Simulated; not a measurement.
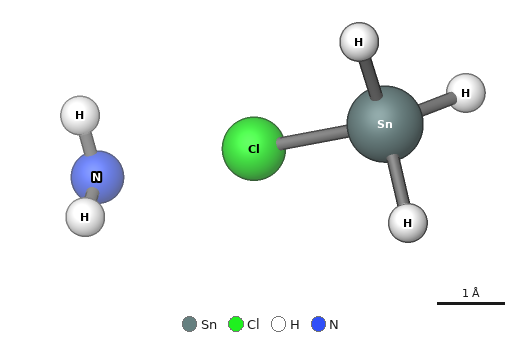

Starting structure of SnNH5Cl (multiplicity 2). Style: ball-and-stick. Shown at a tilt.

The run was meant to prepare an end point of a later path (reaction) calculation, from a guessed geometry; whether the relaxed structure still is that end point isn't judged here.

The calculation used UKS PBE0-D4/def2-SVP.

Input
```yaml
crystal:
  periodic: [false, false, false]
  atoms:
    - { symbol: Sn, position_ang: [0.014512, -0.012956, -0.075973] }
    - { symbol: Cl, position_ang: [-0.126219, 0.055727, 2.314264] }
    - { symbol: H, position_ang: [1.67867, -0.022128, -0.457264] }
    - { symbol: H, position_ang: [-0.778319, 1.39109, -0.633598] }
    - { symbol: H, position_ang: [-0.775458, -1.448756, -0.553217] }
    - { symbol: "N", position_ang: [-0.357492, 0.237777, 5.23062] }
    - { symbol: H, position_ang: [-0.26499, -0.765842, 5.068643] }
    - { symbol: H, position_ang: [0.611096, 0.565087, 5.158324] }
magnetization:
  spin_polarized: true
  initial_magnetization: 1
basis:
  gaussian: { orbitals: def2-SVP }
hamiltonian:
  xc: pbe0
  dispersion: d4
relax:
  f_tol: 0.03
  max_steps: 50
```

Run as
```bash
dft run input.yaml --threads 2 --pin off --max-ram 3072MiB --backend cpu --events-out ev --progress --plain --runs-dir out
```

Q: Where does the relaxation end?

A: The atom that moves furthest after the best rigid fit is N6 (0.60 Å). Largest moves by element: N 0.60 Å, H 0.25 Å, Cl 0.10 Å, Sn 0.05 Å. Near-neighbour distances that change, for instance: Sn1–Cl2 2.395 → 2.367 Å, N6–H7 1.021 → 1.034 Å. The energy falls by 5.66 kJ/mol in 7 accepted moves (10 points after the start). Largest force component: 0.53 eV/Å at the start, 0.0046 eV/Å at the end. The line search rejected the trial steps at points 2, 7, 9 of the run, counted from 0. The forces were under the threshold at step 8 (counted from 0), but the run went on from there.

The structure at the end:

```xyz
8

Sn    0.0272   -0.0145   -0.1291
Cl   -0.0743    0.0921    2.2337
H     1.6873   -0.0282   -0.5222
H    -0.7771    1.3814   -0.6901
H    -0.7699   -1.4598   -0.5608
N    -0.0359   -0.0036    5.6800
H    -0.4728   -0.6426    4.9947
H     0.4172    0.6753    5.0456
```

After the run, drawn alike:

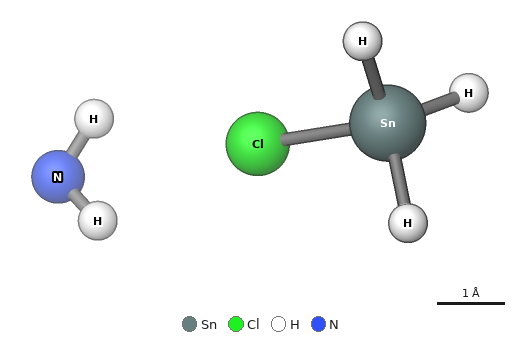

Limits of the set-up: the start holds two separate molecules, 2.9 Å apart at their closest, whose relative position is a soft coordinate.

The PBE0-D4/def2-SVP relaxation behind this (8 atoms in its input) took 23 s of wall time on 2 threads of Intel Xeon 6975P-C (Granite Rapids), with a peak memory of 0.25 GiB. The host was shared, so the time is rough. The program was a development build.
